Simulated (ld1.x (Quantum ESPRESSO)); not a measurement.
# Ru: generating and testing a PAW potential

Do these settings give a usable potential? It is generated, then checked for transferability, scattering, ghosts and hardness.

Method: ld1.x (Quantum ESPRESSO) 7.5, PBEsol, scalar-relativistic.

## 1. The design

The settings as typed:

| Item | Value |
| --- | --- |
| element | ruthenium (Ru, Z = 44) |
| type | PAW |
| frozen core | [Kr] |
| valence charge | 8 |
| reference configuration | 4d7 5s1 5p0 |
| partial waves | 5s (bound): rcut 2.55, rcutus 3.05 bohr; 5s channel at 2.7 Ry: rcut 2.55, rcutus 3.05 bohr; 5p (bound, empty): rcut 3.35, rcutus 3.95 bohr; 5p channel at 1.15 Ry: rcut 3.35, rcutus 3.95 bohr; 4d (bound): rcut 1.10, rcutus 1.40 bohr; 4d channel at 1.45 Ry: rcut 1.10, rcutus 1.40 bohr |
| local potential | all-electron potential smoothed inside 1.30 bohr (lloc = -1) |
| core correction | Bessel-smoothed model core inside 0.70 bohr |
| augmentation charge | PSQ, inside the norm-conserving radii |

The nodes and maxima of the atom's own shells, from an earlier all-electron run, set the scale for the radii.

All-electron outer shells of the reference configuration (PBEsol, scalar-relativistic, ld1.x):

| shell | level (eV) | outermost node (bohr) | outermost maximum (bohr) |
| --- | --- | --- | --- |
| 4s | -76.31 | 0.48 | 0.92 |
| 4p | -46.38 | 0.49 | 0.98 |
| 4d | -5.22 | 0.48 | 1.21 |
| 5s | -4.27 | 1.24 | 2.73 |
| 5p | -0.87 | 1.41 | 3.87 |

## 2. Generating the potential

Ru.in reads:

```
 &input
   title='Ru', zed=44., rel=1, dft='PBESOL', iswitch=3,
   config='[Kr] 4d7 5s1 5p0',
   nld=3, rlderiv=4.30, eminld=-2.0, emaxld=5.0, deld=0.02
 /
 &inputp
   pseudotype=3, lpaw=.true., tm=.true., lloc=-1, rcloc=1.30,
   nlcc=.true., new_core_ps=.true., rcore=0.70,
   which_augfun='PSQ', rmatch_augfun_nc=.true.,
   file_pseudopw='Ru.UPF', file_wfcaegen='ae.wfc', file_wfcncgen='nc.wfc', file_beta='beta', file_chi='chi', file_wfcusgen='us.wfc'
 /
6
5S  1  0   1.00   0.00  2.55  3.05  0.0
5S  1  0   0.00   2.70  2.55  3.05  0.0
5P  2  1   0.00   0.00  3.35  3.95  0.0
5P  2  1   0.00   1.15  3.35  3.95  0.0
4D  3  2   7.00   0.00  1.10  1.40  0.0
4D  3  2   0.00   1.45  1.10  1.40  0.0
 &test
   configts(1)='4d7 5s1 5p0'
 /
```

Started as:

```bash
$ ld1.x < Ru.in > Ru.out
```

The output, Ru.out (without the banner and most projector matrices):

```text
     Program LD1 v.7.5
     --------------------------- All-electron run ----------------------------

     Ru
     scalar relativistic calculation

     atomic number is 44.00
     dft =PBESOL   lsd =0 sic =0 latt =0  beta=0.20 tr2=1.0E-14
     Exchange-correlation= PBESOL
                           (   1   4  10   8   0   0   0)
     mesh =1233 r(mesh) = 101.06970 a.u. xmin = -7.00 dx = 0.01250
     1 Ry =  13.60569312 eV, c = 137.03599908

     n l     nl                  e(Ry)          e(Ha)          e(eV)
     1 0     1S 1( 2.00)     -1611.4219      -805.7110    -21924.5120
     2 0     2S 1( 2.00)      -231.7044      -115.8522     -3152.4986
     2 1     2P 1( 6.00)      -207.5575      -103.7788     -2823.9643
     3 0     3S 1( 2.00)       -40.7836       -20.3918      -554.8887
     3 1     3P 1( 6.00)       -32.8500       -16.4250      -446.9467
     4 0     4S 1( 2.00)        -5.6090        -2.8045       -76.3146
     4 1     4P 1( 6.00)        -3.4088        -1.7044       -46.3795
     3 2     3D 1(10.00)       -20.0745       -10.0373      -273.1280
     4 2     4D 1( 7.00)        -0.3834        -0.1917        -5.2165
     5 0     5S 1( 1.00)        -0.3137        -0.1569        -4.2681
     5 1     5P 1( 0.00)        -0.0636        -0.0318        -0.8649

     final scf error:  8.6E-15 reached in  31 iterations

     Etot =   -9056.870064 Ry,   -4528.435032 Ha, -123224.994752 eV

     Ekin =    9364.981604 Ry,    4682.490802 Ha,  127417.065804 eV
     Encl =  -21853.245723 Ry,  -10926.622861 Ha, -297328.555044 eV
     Eh   =    3693.446866 Ry,    1846.723433 Ha,   50251.904628 eV
     Exc  =    -262.052812 Ry,    -131.026406 Ha,   -3565.410140 eV

     normalization and overlap integrals

     s(1S/1S) =  1.000000  <r> =   0.0334  <r2> =    0.0015  r(max) =   0.0216
     s(2S/2S) =  1.000000  <r> =   0.1457  <r2> =    0.0250  r(max) =   0.1229
     s(2P/2P) =  1.000000  <r> =   0.1270  <r2> =    0.0197  r(max) =   0.0981
     s(3S/3S) =  1.000000  <r> =   0.4030  <r2> =    0.1859  r(max) =   0.3600
     s(3P/3P) =  1.000000  <r> =   0.4032  <r2> =    0.1891  r(max) =   0.3555
     s(4S/4S) =  1.000000  <r> =   1.0186  <r2> =    1.1768  r(max) =   0.9193
     s(4P/4P) =  1.000000  <r> =   1.1284  <r2> =    1.4621  r(max) =   0.9785
     s(3D/3D) =  1.000000  <r> =   0.3843  <r2> =    0.1768  r(max) =   0.3022
     s(4D/4D) =  1.000000  <r> =   1.7030  <r2> =    3.6423  r(max) =   1.2102
     s(5S/5S) =  1.000000  <r> =   3.3581  <r2> =   13.0619  r(max) =   2.7273
     s(5P/5P) =  1.000000  <r> =   5.2664  <r2> =   33.5220  r(max) =   3.8702

     ------------------------ End of All-electron run ------------------------

     --------------------- Generating PAW atomic setup --------------------

      Generating local potential from pseudized AE potential:
      Matching radius rcloc =   1.3000

      Local pseudo, rcloc= 1.304 Estimated cut-off energy=    14.79 Ry

      Computing core charge for nlcc:

       r > 0.71 : true rho core
      Core charge pseudized with two Bessel functions
      Integrated core pseudo-charge :  18.27
      Wfc-us  5S rcutus= 3.052  Estimated cut-off energy=     4.94 Ry
      Wfc-us  5S rcutus= 3.052  Estimated cut-off energy=    11.76 Ry
      Wfc-us  5P rcutus= 3.919  Estimated cut-off energy=     4.88 Ry
      Wfc-us  5P rcutus= 3.919  Estimated cut-off energy=     9.34 Ry
      Wfc-us  4D rcutus= 1.406  Estimated cut-off energy=    56.93 Ry
      Wfc-us  4D rcutus= 1.406  Estimated cut-off energy=    62.30 Ry

     Required augmentation: PSQ   radius:    3.950000

     Q pseudized with Bessel functions
     Expected ecutrho=     315.6393 due to l1=  2   l2=  2

     Estimated PAW energy = -284.454748 Ryd

     The PAW screened D coefficients
     1.61016     0.91461     0.00000     0.00000     0.00000     0.00000
     0.91461     0.82651     0.00000     0.00000     0.00000     0.00000
     0.00000     0.00000     0.19778     0.33798     0.00000     0.00000
     0.00000     0.00000     0.33798     0.61576     0.00000     0.00000
     0.00000     0.00000     0.00000     0.00000     0.28473     0.23794
     0.00000     0.00000     0.00000     0.00000     0.23794     0.21140

     The PAW descreened D coefficients (US)
     0.50630    -0.11361     0.00000     0.00000     0.00000     0.00000
    -0.11361     1.38365     0.00000     0.00000     0.00000     0.00000
     0.00000     0.00000     0.09232     0.27717     0.00000     0.00000
     0.00000     0.00000     0.27717    -0.30513     0.00000     0.00000
     0.00000     0.00000     0.00000     0.00000     0.47024     0.44079
     0.00000     0.00000     0.00000     0.00000     0.44079     0.42501

     ------------------- End of pseudopotential generation -------------------

     [... the all-electron block is printed once more ...]


     Computing logarithmic derivative in   4.30415
     Computing logarithmic derivative in   4.30415
     Computing the partial wave expansion
     R is outside the sphere for l=    0 j= 0.00
     R is outside the sphere for l=    0 j= 0.00
     R is outside the sphere for l=    1 j= 0.00
     R is outside the sphere for l=    1 j= 0.00
     R is outside the sphere for l=    2 j= 0.00
     R is outside the sphere for l=    2 j= 0.00

     ---------------------- Testing the pseudopotential ----------------------

     Ru
     scalar relativistic calculation

     atomic number is 44.00   valence charge is  8.00
     dft = SLA  PW   PSX  PSC   lsd =0 sic =0 latt =0  beta=0.20 tr2=1.0E-14
     mesh =1233 r(mesh) = 101.06970 xmin = -7.00 dx = 0.01250

     n l     nl             e AE (Ry)        e PS (Ry)    De AE-PS (Ry)
     3 2     4D   1( 7.00)       -0.38341       -0.38341        0.00000
     1 0     5S   1( 1.00)       -0.31370       -0.31370        0.00000
     2 1     5P   1( 0.00)       -0.06357       -0.06357        0.00000

     eps = 6.2E-15  iter =  3

     Etot =   -9056.870064 Ry,   -4528.435032 Ha, -123224.994752 eV
     Etotps =  -284.454758 Ry,    -142.227379 Ha,   -3870.204146 eV

     Ekin =      77.775730 Ry,      38.887865 Ha,    1058.192708 eV
     Encl =    -131.566518 Ry,     -65.783259 Ha,   -1790.053663 eV
     Ehrt =      31.388835 Ry,      15.694417 Ha,     427.066854 eV
     Ecxc =    -262.052805 Ry,    -131.026402 Ha,   -3565.410045 eV
     (Ecc =     -46.369924 Ry,     -23.184962 Ha,    -630.894949 eV)

     ---------------------- End of pseudopotential test ----------------------
```

It took 2.1 s on 1 thread of Neoverse-V1, shared host. This counts the later configuration tests of the new file too.

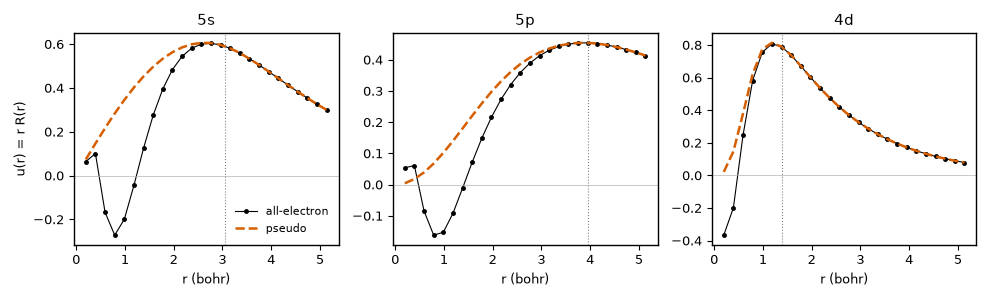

Bound waves of the atom and their pseudo partners (5s, 5p, 4d), with the matching radii dotted. The curves join 26 sampled radii, too few to resolve the innermost nodes.

## 3. Configuration tests

Ru.test.in reads:

```
 &input
   title='Ru', zed=44., rel=1, dft='PBESOL', iswitch=2,
   config='[Kr] 4d7 5s1 5p0'
 /
 &test
   file_pseudo='Ru.UPF', nconf=8,
   configts(1)='4d7 5s1 5p0',
   configts(2)='4d7 5s0 5p0',
   configts(3)='4d6 5s0 5p0',
   configts(4)='4d5 5s0 5p0',
   configts(5)='4d7.5 5s0.5 5p0',
   configts(6)='4d8 5s0 5p0',
   configts(7)='4d7 5s0.5 5p0',
   configts(8)='4d6 5s2 5p0'
 /
```

Started as:

```bash
$ ld1.x < Ru.test.in > Ru.test.out
```

Ru.test.out, the pseudopotential blocks:

```text
     ---------------------- Testing the pseudopotential ----------------------

     Ru
     scalar relativistic calculation

     atomic number is 44.00   valence charge is  8.00
     dft =SLA  PW   PSX  PSC   lsd =0 sic =0 latt =0  beta=0.20 tr2=1.0E-14
     mesh =1233 r(mesh) = 101.06970 xmin = -7.00 dx = 0.01250

     n l     nl             e AE (Ry)        e PS (Ry)    De AE-PS (Ry)
     3 2     4D   1( 7.00)       -0.38341       -0.38341        0.00000
     1 0     5S   1( 1.00)       -0.31370       -0.31370        0.00000
     2 1     5P   1( 0.00)       -0.06357       -0.06357        0.00000

     eps = 6.2E-15  iter =  3

     Etot =   -9056.870064 Ry,   -4528.435032 Ha, -123224.994752 eV
     Etotps =  -284.454758 Ry,    -142.227379 Ha,   -3870.204146 eV

     Ekin =      77.775730 Ry,      38.887865 Ha,    1058.192708 eV
     Encl =    -131.566518 Ry,     -65.783259 Ha,   -1790.053663 eV
     Ehrt =      31.388835 Ry,      15.694417 Ha,     427.066854 eV
     Ecxc =    -262.052805 Ry,    -131.026402 Ha,   -3565.410045 eV
     (Ecc =     -46.369924 Ry,     -23.184962 Ha,    -630.894949 eV)

     ---------------------- End of pseudopotential test ----------------------

     ---------------------- Testing the pseudopotential ----------------------

     Ru
     [...]
     n l     nl             e AE (Ry)        e PS (Ry)    De AE-PS (Ry)
     3 2     4D   1( 7.00)       -0.92212       -0.92151       -0.00061
     1 0     5S   1( 0.00)       -0.76879       -0.76918        0.00039
     2 1     5P   1( 0.00)       -0.44196       -0.44236        0.00040

     eps = 3.5E-15  iter =  9

     Etot =   -9056.333607 Ry,   -4528.166804 Ha, -123217.695881 eV
     Etotps =  -283.917983 Ry,    -141.958991 Ha,   -3862.900945 eV
     dEtot_ae =       0.536457 Ry
     dEtot_ps =       0.536775 Ry,   Delta E=      -0.000318 Ry

     [...]
     ---------------------- End of pseudopotential test ----------------------

     ---------------------- Testing the pseudopotential ----------------------

     Ru
     [...]
     n l     nl             e AE (Ry)        e PS (Ry)    De AE-PS (Ry)
     3 2     4D   1( 6.00)       -1.77344       -1.78477        0.01132  !
     1 0     5S   1( 0.00)       -1.39537       -1.39785        0.00247
     2 1     5P   1( 0.00)       -0.97839       -0.98024        0.00185

     eps = 1.9E-16  iter =  7

     Etot =   -9054.997085 Ry,   -4527.498543 Ha, -123199.511572 eV
     Etotps =  -282.577302 Ry,    -141.288651 Ha,   -3844.660052 eV
     dEtot_ae =       1.872979 Ry
     dEtot_ps =       1.877456 Ry,   Delta E=      -0.004477 Ry

     [...]
     ---------------------- End of pseudopotential test ----------------------

     ---------------------- Testing the pseudopotential ----------------------

     Ru
     [...]
     n l     nl             e AE (Ry)        e PS (Ry)    De AE-PS (Ry)
     3 2     4D   1( 5.00)       -2.74396       -2.78417        0.04021  !
     1 0     5S   1( 0.00)       -2.10337       -2.11595        0.01258  !
     2 1     5P   1( 0.00)       -1.60530       -1.61768        0.01238  !

     eps = 8.6E-16  iter =  7

     Etot =   -9052.747344 Ry,   -4526.373672 Ha, -123168.902276 eV
     Etotps =  -280.303189 Ry,    -140.151595 Ha,   -3813.719173 eV
     dEtot_ae =       4.122721 Ry
     dEtot_ps =       4.151569 Ry,   Delta E=      -0.028848 Ry

     [...]
     ---------------------- End of pseudopotential test ----------------------

     ---------------------- Testing the pseudopotential ----------------------

     Ru
     [...]
     n l     nl             e AE (Ry)        e PS (Ry)    De AE-PS (Ry)
     3 2     4D   1( 7.50)       -0.30339       -0.30225       -0.00114
     1 0     5S   1( 0.50)       -0.28024       -0.28093        0.00069
     2 1     5P   1( 0.00)       -0.04746       -0.04788        0.00042

     eps = 5.8E-15  iter =  9

     Etot =   -9056.893095 Ry,   -4528.446548 Ha, -123225.308099 eV
     Etotps =  -284.477221 Ry,    -142.238610 Ha,   -3870.509764 eV
     dEtot_ae =      -0.023031 Ry
     dEtot_ps =      -0.022462 Ry,   Delta E=      -0.000568 Ry

     [...]
     ---------------------- End of pseudopotential test ----------------------

     ---------------------- Testing the pseudopotential ----------------------

     Ru
     [...]
     n l     nl             e AE (Ry)        e PS (Ry)    De AE-PS (Ry)
     3 2     4D   1( 8.00)       -0.23178       -0.23062       -0.00116
     1 0     5S   1( 0.00)       -0.24905       -0.25076        0.00171
     2 1     5P   1( 0.00)       -0.03274       -0.03372        0.00098

     eps = 2.2E-15  iter =  9

     Etot =   -9056.894367 Ry,   -4528.447184 Ha, -123225.325408 eV
     Etotps =  -284.477221 Ry,    -142.238610 Ha,   -3870.509766 eV
     dEtot_ae =      -0.024303 Ry
     dEtot_ps =      -0.022463 Ry,   Delta E=      -0.001840 Ry

     [...]
     ---------------------- End of pseudopotential test ----------------------

     ---------------------- Testing the pseudopotential ----------------------

     Ru
     [...]
     n l     nl             e AE (Ry)        e PS (Ry)    De AE-PS (Ry)
     3 2     4D   1( 7.00)       -0.64205       -0.64172       -0.00033
     1 0     5S   1( 0.50)       -0.53424       -0.53444        0.00020
     2 1     5P   1( 0.00)       -0.24333       -0.24349        0.00016

     eps = 5.6E-15  iter =  9

     Etot =   -9056.658789 Ry,   -4528.329395 Ha, -123222.120204 eV
     Etotps =  -284.243386 Ry,    -142.121693 Ha,   -3867.328280 eV
     dEtot_ae =       0.211275 Ry
     dEtot_ps =       0.211372 Ry,   Delta E=      -0.000097 Ry

     [...]
     ---------------------- End of pseudopotential test ----------------------

     ---------------------- Testing the pseudopotential ----------------------

     Ru
     [...]
     n l     nl             e AE (Ry)        e PS (Ry)    De AE-PS (Ry)
     3 2     4D   1( 6.00)       -0.56417       -0.57029        0.00612  !
     1 0     5S   1( 2.00)       -0.38422       -0.38382       -0.00040
     2 1     5P   1( 0.00)       -0.09814       -0.09763       -0.00050

     eps = 9.8E-15  iter = 22

     Etot =   -9056.746930 Ry,   -4528.373465 Ha, -123223.319419 eV
     Etotps =  -284.328835 Ry,    -142.164417 Ha,   -3868.490873 eV
     dEtot_ae =       0.123135 Ry
     dEtot_ps =       0.125923 Ry,   Delta E=      -0.002789 Ry

     [...]
     ---------------------- End of pseudopotential test ----------------------
```

Excitation and ionisation energies from 4d7 5s1 5p0, with the error of the potential.

| valence configuration | charge | ΔE all-electron (eV) | error AE − PS (meV) |
| --- | --- | --- | --- |
| 4d7 5s0 5p0 | +1 | 7.299 | -4.3 |
| 4d6 5s0 5p0 | +2 | 25.483 | -61 |
| 4d5 5s0 5p0 | +3 | 56.092 | -392 |
| 4d7.5 5s0.5 5p0 | 0 | -0.313 | -7.7 |
| 4d8 5s0 5p0 | 0 | -0.331 | -25 |
| 4d7 5s0.5 5p0 | +0.5 | 2.875 | -1.3 |
| 4d6 5s2 5p0 | 0 | 1.675 | -38 |

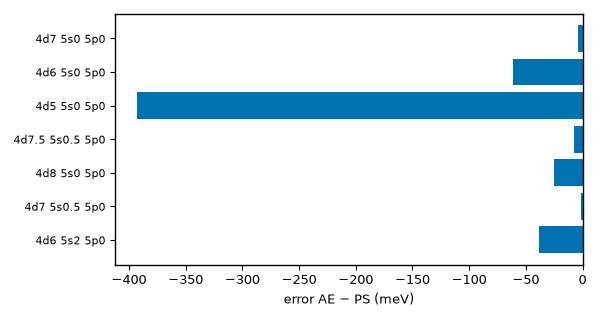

Error of the potential in each test configuration.

## 4. Does it scatter like the atom?

Taken from the files of the generation run. The phase is arctan(r·u′/u) with u = r·R, unwrapped, with energies in Ry. A pole is an energy at which the radial function vanishes at the test radius. The pseudo phase is shifted by a multiple of π to meet the all-electron one at the reference energy. Levels narrower than the energy grid can be missing from the poles. Left out: s, where the overlap operator is not positive , so their phases aren't trusted. The last column is the largest difference on the grid between −1 and +1 Ry.

```tsv
channel	radius (bohr)	reference (Ry)	poles AE	poles PS	window around the reference with phases within 0.05 rad (Ry)	largest difference near zero (rad)
p	4.30	-0.06	0.53, 3.36	0.53, 3.15	below 3.7	0.000
d	4.30	-0.38	-0.35, 1.58, 4.70	-0.35, 1.58, 4.69	the whole range	0.000
```

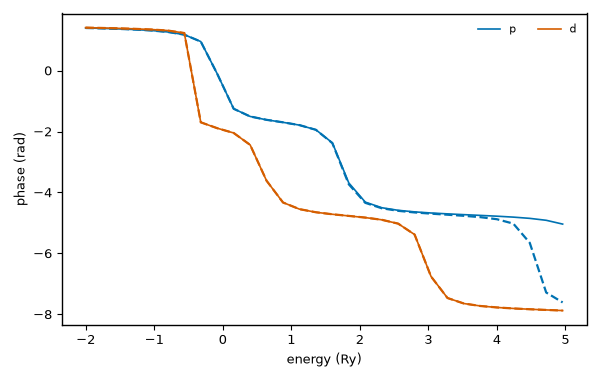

All-electron (solid) and pseudo (dashed) phases against energy.

## 5. Cutoff and ghost test in a Bessel basis

A separate test, outside the generator: the pseudo-atom's Hamiltonian at the reference potential is diagonalised in spherical Bessel functions j_l(qr) that vanish at 20 bohr, with q² up to the cutoff.

No cutoffs are read. The overlap operator is not positive in s (lowest eigenvalue -0.342), so the test is not defined there. Ghost test: ghost state, bound below the all-electron valence or empty levels of the same l: p at -304.1 eV (s not tested).

## 6. Summary of results

| quantity | value |
| --- | --- |
| cutoffs | not determined |
| bound ghosts | p at -304.15 eV |
| largest test error (AE − PS) | -392 meV, for 4d5 5s0 5p0 |
| largest phase difference near zero energy, channels read | 0.000 rad |
| lowest eigenvalue of the overlap (Bessel basis) | -0.342 (s) |
| density cutoff estimated by the generator | 316 Ry |

What this shows: A bound ghost (p) makes it unfit for use: electrons can fall into a state that the atom doesn't have. The overlap operator is not positive definite in s, so a plane-wave run would break down once the basis is large enough. The worst unpolarised test, 4d5 5s0 5p0, is off by 392 meV on 56.1 eV; by total energies transferability rates as poor. That test lies far up in energy; among those under 40 eV, nearer to bonding, the largest error is 61 meV. No cutoffs are read. Near zero energy the phases of the channels with partial waves that could be evaluated agree within 0.001 rad.
